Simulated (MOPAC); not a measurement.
**Run report: C₂H₄AlCl, frequency calculation (part 1 of 2)**

The run: frequency calculation of C₂H₄AlCl. Method and program: PM6-D3, closed shell, dispersion D3 (MOPAC 23.2.5).

The geometry was optimised with PM6-D3.

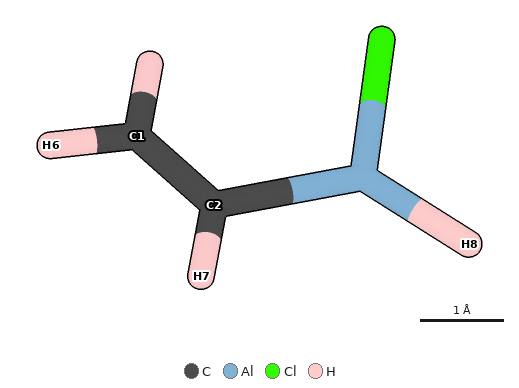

The structure as given in the input (stick view, seen at an oblique angle; atoms are numbered from 1 in the order of the input). Sticks mark near contacts. Bond lengths as drawn: Al–C 1.92 Å, Al–Cl 2.09 Å, Al–H 1.56 Å, C–C 1.33 Å and C–H 1.08 to 1.09 Å.

## The input (mol.mop)
```
PM6-D3 FORCE THERMO AUX(PRECISION=6) THREADS=1
C2H4AlCl

C     -0.386377 1     1.213712 1    -0.324793 1
C      0.465357 1     0.471460 1     0.371030 1
Al     0.305485 1    -1.431445 1     0.225482 1
Cl    -1.242237 1    -2.084573 1    -1.023343 1
H     -1.172419 1     0.837195 1    -0.974223 1
H     -0.367044 1     2.298950 1    -0.301372 1
H      1.247636 1     0.849126 1     1.017568 1
H      1.176620 1    -2.520741 1     0.914760 1
```

Hardware: 1 thread of Intel Xeon @ 2.50GHz (Skylake/Cascade Lake), 64 GiB of memory available, shared host.

Run as:
```bash
mopac mol.mop
```

## The program's output
```
MOPAC v23.2.5
PM6-D3 CALCULATION RESULTS

 *  PM6-D3     - CORRECT DISPERSION USING D3 METHOD
 *  FORCE      - FORCE CALCULATION SPECIFIED
 *  THREADS=1  - MULTI-THREADING NOT USED
 *  AUX        - OUTPUT AUXILIARY INFORMATION
 *  THERMO     - THERMODYNAMIC QUANTITIES TO BE CALCULATED
PM6-D3 FORCE THERMO AUX(PRECISION=6) THREADS=1
 C2H4AlCl

   ATOM   CHEMICAL          X               Y               Z
  NUMBER   SYMBOL      (ANGSTROMS)     (ANGSTROMS)     (ANGSTROMS)

     1       C         -0.38637700  *   1.21371200  *  -0.32479300  *
     2       C          0.46535700  *   0.47146000  *   0.37103000  *
     3      Al          0.30548500  *  -1.43144500  *   0.22548200  *
     4      Cl         -1.24223700  *  -2.08457300  *  -1.02334300  *
     5       H         -1.17241900  *   0.83719500  *  -0.97422300  *
     6       H         -0.36704400  *   2.29895000  *  -0.30137200  *
     7       H          1.24763600  *   0.84912600  *   1.01756800  *
     8       H          1.17662000  *  -2.52074100  *   0.91476000  *

          CARTESIAN COORDINATES

    NO.       ATOM           X           Y           Z

     1         C         -0.3864      1.2137     -0.3248
     2         C          0.4654      0.4715      0.3710
     3        Al          0.3055     -1.4314      0.2255
     4        Cl         -1.2422     -2.0846     -1.0233
     5         H         -1.1724      0.8372     -0.9742
     6         H         -0.3670      2.2990     -0.3014
     7         H          1.2476      0.8491      1.0176
     8         H          1.1766     -2.5207      0.9148

           Empirical Formula: C2 H4 Al Cl  =     8 atoms

      MOLECULAR POINT GROUP   :   Cs

      RHF CALCULATION, NO. OF DOUBLY OCCUPIED LEVELS = 11

          HEAT OF FORMATION =      -8.691121 KCALS/MOLE

          CARTESIAN COORDINATE DERIVATIVES

   NUMBER  ATOM         X            Y            Z

     1       C      0.018327     0.002931     0.003585
     2       C     -0.012111     0.003602    -0.007750
     3      Al     -0.007541     0.003778    -0.004218
     4      Cl     -0.008756     0.003412    -0.015204
     5       H      0.005807    -0.007036     0.017676
     6       H     -0.002892    -0.000648    -0.001636
     7       H     -0.005996     0.000888    -0.009056
     8       H      0.013162    -0.006926     0.016602

 DIPOLE           X         Y         Z       TOTAL
 POINT-CHG.     1.621    -2.130     0.035     2.677
 HYBRID        -0.602     0.017    -0.006     0.602
 SUM            1.020    -2.113     0.029     2.346

          GRADIENT NORM =   0.04481

          MOLECULAR WEIGHT =   90.49

          ROTATIONAL CONSTANTS IN CM(-1)

          A =    0.27956874   B =    0.09371655   C =    0.07018883

           PRINCIPAL MOMENTS OF INERTIA IN UNITS OF 10**(-40)*GRAM-CM**2

          A =      100.1283   B =      298.6959   C =      398.8206

          ORIENTATION OF MOLECULE IN FORCE CALCULATION

    NO.       ATOM         X         Y         Z

     1          C      -1.2499   -1.8315    0.0090
     2          C       0.0770   -1.8315    0.0090
     3         Al       0.9625   -0.1333    0.0090
     4         Cl      -0.3205    1.5204   -0.0144
     5          H      -1.8844   -0.9490    0.0086
     6          H      -1.8323   -2.7477    0.0093
     7          H       0.7069   -2.7122    0.0092
     8          H       2.4926    0.1484    0.0244

    FIRST DERIVATIVES WILL BE USED IN THE CALCULATION OF SECOND DERIVATIVES

          ESTIMATED TIME TO COMPLETE CALCULATION =        0.56 SECONDS

    FOR POINT-GROUP Cs   THERE ARE   2 UNIQUE SYMMETRY FUNCTIONS.

 STEP:   1 TIME =     0.01 SECS, INTEGRAL =      0.01 TIME LEFT: 172799.98
 STEP:   2 TIME =     0.01 SECS, INTEGRAL =      0.02 TIME LEFT: 172799.97
 STEP:   3 TIME =     0.01 SECS, INTEGRAL =      0.03 TIME LEFT: 172799.96
 STEP:   4 TIME =     0.01 SECS, INTEGRAL =      0.04 TIME LEFT: 172799.95
 STEP:   5 TIME =     0.01 SECS, INTEGRAL =      0.05 TIME LEFT: 172799.94
 STEP:   6 TIME =     0.01 SECS, INTEGRAL =      0.05 TIME LEFT: 172799.93
 STEP:   7 TIME =     0.01 SECS, INTEGRAL =      0.07 TIME LEFT: 172799.92
 STEP:   8 TIME =     0.01 SECS, INTEGRAL =      0.07 TIME LEFT: 172799.91
 STEP:   9 TIME =     0.01 SECS, INTEGRAL =      0.08 TIME LEFT: 172799.91
 STEP:  10 TIME =     0.01 SECS, INTEGRAL =      0.09 TIME LEFT: 172799.90
 STEP:  11 TIME =     0.01 SECS, INTEGRAL =      0.10 TIME LEFT: 172799.89
 STEP:  12 TIME =     0.01 SECS, INTEGRAL =      0.11 TIME LEFT: 172799.88
 STEP:  13 TIME =     0.01 SECS, INTEGRAL =      0.12 TIME LEFT: 172799.87
 STEP:  14 TIME =     0.01 SECS, INTEGRAL =      0.12 TIME LEFT: 172799.86
 STEP:  15 TIME =     0.01 SECS, INTEGRAL =      0.13 TIME LEFT: 172799.86
 STEP:  16 TIME =     0.01 SECS, INTEGRAL =      0.14 TIME LEFT: 172799.85
 STEP:  17 TIME =     0.01 SECS, INTEGRAL =      0.15 TIME LEFT: 172799.84
 STEP:  18 TIME =     0.01 SECS, INTEGRAL =      0.16 TIME LEFT: 172799.83
 STEP:  19 TIME =     0.01 SECS, INTEGRAL =      0.16 TIME LEFT: 172799.82
 STEP:  20 TIME =     0.01 SECS, INTEGRAL =      0.17 TIME LEFT: 172799.82
 STEP:  21 TIME =     0.01 SECS, INTEGRAL =      0.18 TIME LEFT: 172799.80
 STEP:  22 TIME =     0.01 SECS, INTEGRAL =      0.19 TIME LEFT: 172799.80
 STEP:  23 TIME =     0.01 SECS, INTEGRAL =      0.20 TIME LEFT: 172799.79
 STEP:  24 TIME =     0.01 SECS, INTEGRAL =      0.21 TIME LEFT: 172799.78

(To convert to Hartree/Bohr^2, multiply by (10^(-21) x N x a0^2)/(4.184 x 627.51) =  0.0642)

           FORCE MATRIX IN MILLIDYNES/ANGSTROM

                  C  1       C  2      Al  3      Cl  4       H  5       H  6
 ------------------------------------------------------------------------------
     C    1  35.430382
     C    2  31.090773  35.473466
    Al    3   0.547827   3.935959   9.056212
    Cl    4   0.023498   0.303275   3.476857   3.943172
     H    5   3.561745   0.686887   0.157606   0.038912   4.249350
     H    6   3.547822   0.754302   0.128658   0.015566   0.449488   4.255468
     H    7   0.704197   3.610351   0.468659   0.053112   0.156592   0.068939
     H    8   0.046626   0.202875   3.779968   0.244530   0.012360   0.017608

                  H  7       H  8
 ------------------------------
     H    7   4.348447
     H    8   0.014240   3.928941

          HEAT OF FORMATION =      -8.691121 KCALS/MOLE

          ZERO POINT ENERGY      33.374 KCAL/MOL

           NORMAL COORDINATE ANALYSIS (Total motion = 1 Angstrom)

   Root No.       1         2         3         4         5         6         7         8

                 1 A"      1 A'      2 A'      2 A"      3 A"      3 A'      4 A'      5 A'

                  94.1     143.0     387.0     441.0     584.8     628.4     675.7     858.1

           1    0.0004   -0.0093   -0.0718   -0.0001    0.0001   -0.0412   -0.0198   -0.0318
           2   -0.0005    0.1656   -0.0865    0.0001   -0.0001   -0.0412   -0.0067   -0.0564
           3   -0.0650   -0.0015    0.0002    0.0127   -0.0088   -0.0002   -0.0001    0.0000
           4   -0.0006   -0.0088   -0.0716    0.0002   -0.0004   -0.0388   -0.0180   -0.0277
           5    0.0007    0.0483    0.0959   -0.0002    0.0005   -0.0758    0.0048   -0.1131
           6    0.1025   -0.0005   -0.0010   -0.0256    0.0632    0.0004   -0.0002    0.0005
           7    0.0002    0.0735    0.0587    0.0002    0.0002    0.1662   -0.0055    0.0227
           8   -0.0003    0.0035    0.0412   -0.0002   -0.0003   -0.1163   -0.0056    0.0808
           9   -0.0406    0.0006    0.0001   -0.0247   -0.0378    0.0022   -0.0000   -0.0004
          10   -0.0001   -0.0485    0.0058   -0.0000   -0.0000   -0.0969    0.0235    0.0068
          11    0.0002   -0.0884   -0.0256    0.0001    0.0000    0.1268   -0.0160   -0.0089
          12    0.0229    0.0004    0.0001    0.0074    0.0050   -0.0017    0.0003    0.0002
          13    0.0016    0.0582   -0.1854    0.0011   -0.0014    0.0104   -0.0433    0.1833
          14   -0.0019    0.2150   -0.1736   -0.0014    0.0017    0.0001   -0.0234    0.1162
          15   -0.2560   -0.0015    0.0001   -0.1877    0.2286   -0.0004   -0.0000    0.0001
          16    0.0001   -0.0891    0.0769   -0.0015    0.0018   -0.0890    0.0051   -0.3183
          17   -0.0001    0.2161   -0.1826    0.0018   -0.0022   -0.0108   -0.0253    0.1456
          18   -0.0178   -0.0025    0.0018    0.2420   -0.2954   -0.0009    0.0002   -0.0033
          19   -0.0018   -0.0797   -0.0336   -0.0008    0.0003   -0.1126   -0.0371   -0.0410
          20    0.0022    0.0005    0.1102    0.0009   -0.0004   -0.1332   -0.0113   -0.1082
          21    0.3007   -0.0005   -0.0008    0.1245   -0.0535    0.0006   -0.0003    0.0004
          22    0.0012    0.0653    0.0766   -0.0023   -0.0019    0.1055   -0.1533    0.0379
          23   -0.0014    0.0358   -0.0683    0.0027    0.0023    0.1926    0.7958    0.0157
          24   -0.1944    0.0005    0.0011    0.3751    0.3077   -0.0000   -0.0069    0.0003

   Root No.       9        10        11        12        13        14        15        16

                 4 A"      6 A'      5 A"      7 A'      8 A'      9 A'     10 A'     11 A'

                 952.9    1048.9    1070.9    1239.7    1364.0    2614.1    2658.4    2706.9

           1   -0.0001   -0.0011    0.0006   -0.0298   -0.0303   -0.0028   -0.0377    0.0104
           2    0.0002   -0.0472   -0.0007    0.0515   -0.0038   -0.0016   -0.0140   -0.0539
           3    0.0213    0.0004   -0.0966   -0.0004   -0.0003   -0.0001    0.0000    0.0005
           4    0.0005   -0.0024   -0.0001   -0.0267   -0.0313    0.0038    0.0486   -0.0194
           5   -0.0005    0.0613    0.0002   -0.0855   -0.0081    0.0034    0.0197   -0.0083
           6   -0.0733   -0.0004    0.0206    0.0004   -0.0002    0.0000    0.0001   -0.0001
           7   -0.0000   -0.0044   -0.0000    0.0100   -0.0001   -0.0325    0.0007    0.0004
           8    0.0000   -0.0258    0.0000    0.0095    0.0032   -0.0067    0.0006    0.0003
           9    0.0045    0.0002    0.0014   -0.0001    0.0001   -0.0000   -0.0002   -0.0000
          10    0.0000   -0.0010    0.0000    0.0000    0.0001   -0.0003    0.0001    0.0000
          11   -0.0000    0.0004   -0.0000   -0.0002   -0.0005   -0.0000   -0.0001    0.0000
          12   -0.0004   -0.0001   -0.0002    0.0001    0.0000   -0.0000    0.0001    0.0000
          13   -0.0012    0.1986   -0.0026   -0.1623    0.3881   -0.0168   -0.2381   -0.1942
          14    0.0014    0.1286    0.0031   -0.0629    0.2981    0.0259    0.3233    0.2167
          15    0.1944    0.0004    0.4247   -0.0003    0.0000   -0.0005   -0.0035   -0.0028
          16    0.0011   -0.2325   -0.0024    0.1091    0.3508   -0.0057   -0.0740    0.3282
          17   -0.0013    0.1292    0.0029   -0.0618   -0.2408   -0.0091   -0.1359    0.4654
          18   -0.1739   -0.0022    0.3967    0.0013    0.0037   -0.0002    0.0007   -0.0014
          19   -0.0031    0.2451   -0.0003    0.4418   -0.0062    0.0115    0.1879   -0.0373
          20    0.0037    0.2336    0.0004    0.2714    0.0145   -0.0199   -0.2610    0.0497
          21    0.5118   -0.0001    0.0560    0.0006   -0.0001    0.0003    0.0028   -0.0006
          22    0.0001   -0.0148    0.0000    0.0140   -0.0004    0.8788   -0.0272   -0.0006
          23   -0.0001    0.0177   -0.0000    0.0125    0.0027    0.1619   -0.0083    0.0005
          24   -0.0205   -0.0003   -0.0036   -0.0003    0.0002    0.0045   -0.0006   -0.0000

   Root No.      17        18

                12 A'     13 A'

                2767.6    3110.0

           1    0.0227    0.1865
           2   -0.0065    0.0003
           3    0.0002    0.0008
           4    0.0227   -0.1802
           5   -0.0272    0.0100
           6    0.0004   -0.0012
           7    0.0001    0.0009
           8   -0.0006    0.0018
           9    0.0000    0.0002
          10    0.0000    0.0000
          11    0.0000   -0.0001
          12   -0.0000   -0.0001
          13   -0.1707   -0.1254
          14    0.2310    0.1703
          15   -0.0028   -0.0025
          16   -0.1066   -0.1063
          17   -0.1731   -0.1639
          18    0.0006    0.0001
          19   -0.2679    0.1310
          20    0.3604   -0.1767
          21   -0.0042    0.0022
          22    0.0001    0.0009
          23   -0.0006    0.0040
          24    0.0001    0.0006

           MASS-WEIGHTED COORDINATE ANALYSIS (NORMAL COORDINATES)

   Root No.       1         2         3         4         5         6         7         8

                 1 A"      1 A'      2 A'      2 A"      3 A"      3 A'      4 A'      5 A'

                  94.1     143.0     387.0     441.0     584.8     628.4     675.7     858.1

           1    0.0021   -0.0326   -0.3173   -0.0005    0.0003   -0.0955   -0.0816   -0.1429
           2   -0.0025    0.5787   -0.3821    0.0006   -0.0004   -0.0957   -0.0275   -0.2538
           3   -0.3411   -0.0054    0.0010    0.0831   -0.0536   -0.0005   -0.0004    0.0001
           4   -0.0033   -0.0309   -0.3161    0.0010   -0.0024   -0.0900   -0.0741   -0.1244
           5    0.0039    0.1689    0.4234   -0.0012    0.0028   -0.1760    0.0198   -0.5088
           6    0.5382   -0.0017   -0.0045   -0.1678    0.3831    0.0010   -0.0010    0.0024
           7    0.0019    0.3853    0.3884    0.0015    0.0021    0.5781   -0.0343    0.1532
           8   -0.0023    0.0183    0.2730   -0.0018   -0.0025   -0.4047   -0.0345    0.5445
           9   -0.3195    0.0029    0.0009   -0.2425   -0.3429    0.0075   -0.0003   -0.0027
          10   -0.0013   -0.2914    0.0440   -0.0005   -0.0003   -0.3866    0.1666    0.0522
          11    0.0015   -0.5309   -0.1944    0.0006    0.0004    0.5057   -0.1137   -0.0684
          12    0.2069    0.0023    0.0008    0.0837    0.0519   -0.0067    0.0025    0.0015
          13    0.0024    0.0589   -0.2373    0.0022   -0.0025    0.0070   -0.0517    0.2388
          14   -0.0029    0.2176   -0.2222   -0.0026    0.0029    0.0000   -0.0279    0.1514
          15   -0.3894   -0.0016    0.0001   -0.3560    0.4011   -0.0003   -0.0000    0.0001
          16    0.0002   -0.0902    0.0984   -0.0028    0.0032   -0.0599    0.0061   -0.4146
          17   -0.0002    0.2187   -0.2337    0.0034   -0.0038   -0.0073   -0.0302    0.1897
          18   -0.0271   -0.0026    0.0024    0.4589   -0.5184   -0.0006    0.0002   -0.0043
          19   -0.0028   -0.0807   -0.0430   -0.0015    0.0006   -0.0757   -0.0443   -0.0534
          20    0.0033    0.0005    0.1410    0.0017   -0.0007   -0.0896   -0.0134   -0.1409
          21    0.4574   -0.0005   -0.0010    0.2362   -0.0939    0.0004   -0.0004    0.0005
          22    0.0018    0.0661    0.0980   -0.0044   -0.0033    0.0710   -0.1831    0.0494
          23   -0.0022    0.0362   -0.0874    0.0052    0.0040    0.1295    0.9505    0.0204
          24   -0.2957    0.0005    0.0014    0.7113    0.5400   -0.0000   -0.0082    0.0004

   Root No.       9        10        11        12        13        14        15        16

                 4 A"      6 A'      5 A"      7 A'      8 A'      9 A'     10 A'     11 A'

                 952.9    1048.9    1070.9    1239.7    1364.0    2614.1    2658.4    2706.9

           1   -0.0007   -0.0064    0.0030   -0.1519   -0.1567   -0.0108   -0.2224    0.0532
           2    0.0009   -0.2827   -0.0036    0.2625   -0.0197   -0.0062   -0.0825   -0.2763
           3    0.1162    0.0027   -0.4932   -0.0022   -0.0016   -0.0005    0.0001    0.0023
           4    0.0025   -0.0143   -0.0006   -0.1362   -0.1620    0.0142    0.2873   -0.0993
           5   -0.0029    0.3672    0.0008   -0.4361   -0.0417    0.0130    0.1161   -0.0426
           6   -0.3998   -0.0023    0.1051    0.0021   -0.0008    0.0000    0.0003   -0.0003
           7   -0.0002   -0.0399   -0.0001    0.0768   -0.0008   -0.1845    0.0058    0.0031
           8    0.0003   -0.2320    0.0001    0.0727    0.0248   -0.0379    0.0057    0.0026
           9    0.0371    0.0014    0.0109   -0.0010    0.0005   -0.0003   -0.0016   -0.0000
          10    0.0000   -0.0107    0.0000    0.0004    0.0010   -0.0016    0.0009    0.0001
          11   -0.0000    0.0042   -0.0000   -0.0021   -0.0047   -0.0003   -0.0009    0.0001
          12   -0.0036   -0.0008   -0.0015    0.0007    0.0000   -0.0002    0.0013    0.0001
          13   -0.0019    0.3450   -0.0039   -0.2398    0.5821   -0.0185   -0.4076   -0.2882
          14    0.0022    0.2233    0.0046   -0.0929    0.4471    0.0284    0.5533    0.3216
          15    0.3072    0.0006    0.6280   -0.0005    0.0000   -0.0005   -0.0060   -0.0041
          16    0.0017   -0.4037   -0.0036    0.1612    0.5261   -0.0062   -0.1266    0.4870
          17   -0.0020    0.2244    0.0043   -0.0913   -0.3611   -0.0100   -0.2325    0.6906
          18   -0.2748   -0.0038    0.5866    0.0019    0.0055   -0.0002    0.0013   -0.0021
          19   -0.0050    0.4256   -0.0005    0.6527   -0.0093    0.0127    0.3216   -0.0554
          20    0.0059    0.4056    0.0006    0.4010    0.0218   -0.0218   -0.4466    0.0737
          21    0.8089   -0.0002    0.0829    0.0008   -0.0002    0.0003    0.0048   -0.0009
          22    0.0002   -0.0257    0.0000    0.0207   -0.0006    0.9646   -0.0465   -0.0009
          23   -0.0002    0.0307   -0.0000    0.0185    0.0041    0.1777   -0.0141    0.0008
          24   -0.0323   -0.0005   -0.0054   -0.0005    0.0003    0.0049   -0.0009   -0.0000

   Root No.      17        18

                12 A'     13 A'

                2767.6    3110.0

           1    0.1330    0.6662
           2   -0.0381    0.0011
           3    0.0010    0.0030
           4    0.1332   -0.6436
           5   -0.1594    0.0359
           6    0.0021   -0.0042
           7    0.0009    0.0048
           8   -0.0053    0.0094
           9    0.0002    0.0011
          10    0.0003    0.0001
          11    0.0000   -0.0008
          12   -0.0002   -0.0003
          13   -0.2896   -0.1298
          14    0.3921    0.1762
          15   -0.0047   -0.0025
          16   -0.1810   -0.1099
          17   -0.2937   -0.1695
          18    0.0010    0.0001
          19   -0.4547    0.1356
          20    0.6117   -0.1828
          21   -0.0072    0.0023
          22    0.0001    0.0009
          23   -0.0011    0.0041
          24    0.0001    0.0006

          DESCRIPTION OF VIBRATIONS

 VIBRATION          1    1A"         ATOM PAIR     ENERGY CONTRIBUTION    RADIAL
 FREQUENCY            94.09         C 1 -- C 2         +35.8% (395.5%)      0.0%
 TRANSITION DIPOLE   0.1684         C 2 -- Al3         +22.1% (310.6%)      0.0%
 TRAVEL (Ang.)       0.6710         C 2 -- H 7         +11.3% (221.9%)      0.0%
 REDUCED MASS        1.5916         C 1 -- Al3         +10.3% (212.6%)      0.0%
 EFFECTIVE MASS    135.7077         C 1 -- H 5         +10.2% (210.6%)      0.0%
 FORCE CONSTANT      0.0083

 VIBRATION          2    1A'         ATOM PAIR     ENERGY CONTRIBUTION    RADIAL
 FREQUENCY           142.96         C 1 -- Al3         +28.0% (418.1%)      0.0%
 TRANSITION DIPOLE   0.4125         C 1 -- C 2         +23.6% (383.8%)      0.0%
 TRAVEL (Ang.)       0.2646         C 1 -- H 6         +16.6% (322.5%)     84.3%
 REDUCED MASS        6.7380         C 1 -- H 5         +16.2% (318.4%)     86.6%
 EFFECTIVE MASS    136.9240
 FORCE CONSTANT      0.0811
```

The MOPAC run behind this (8 atoms in its input) took 0.28 s of wall time on one thread of Intel Xeon Platinum 8259CL (Skylake/Cascade Lake). The machine was shared with other jobs, which can slow a run.
